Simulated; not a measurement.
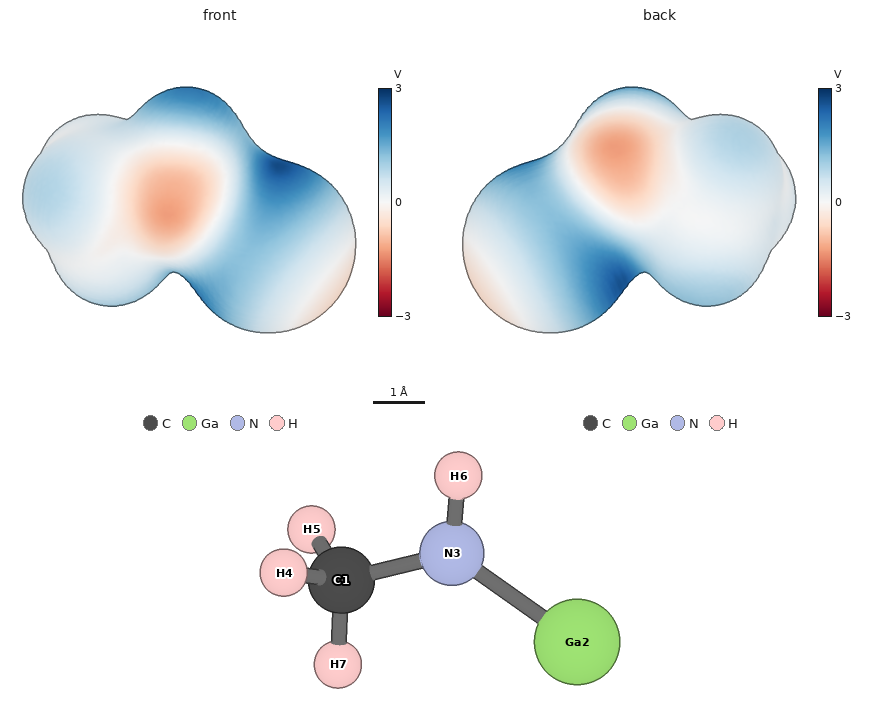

Figure. CH₄GaN (SMILES C[NH][Ga]). The electrostatic potential painted on the density surface at 0.004 e/bohr³, seen from the front and from behind; the colour scale runs from red (negative) to blue (positive). The bare structure is drawn below in the same view.

Geometry: B3LYP/6-31G*.

Theory: isolated molecule in a Gaussian basis; Kohn-Sham density functional theory, functional PBE0.

```xyz
7

C    -1.3614    2.2745    3.3871
Ga   -1.2478   -0.7418    3.6802
N    -1.4169    0.9361    2.8131
H    -0.5391    2.8792    2.9747
H    -2.2950    2.8387    3.2390
H    -1.5690    0.9601    1.8060
H    -1.1969    2.2052    4.4699
```

Which sites attract a positive test charge, and which a negative one?

Answer. A positive charge is drawn to the negative regions and a negative charge to the positive ones. The most negative region (about −1.2 V) lies over N3, the most positive (about +2.6 V) over Ga2. N3 is a likely acceptor of a hydrogen bond.

What dipole moment does the calculation give?

Answer. Its dipole moment is 0.74 D.

The run behind this (7 atoms in its input) needed 11 s of wall time on one thread of Intel Xeon at 2.5 GHz (Skylake/Cascade Lake). The command was `dft run input.yaml --threads 1 --pin off --max-ram 2610MiB --events-out events.jsonl --progress --plain --runs-dir runs`. The host was shared, and the program was a development build.
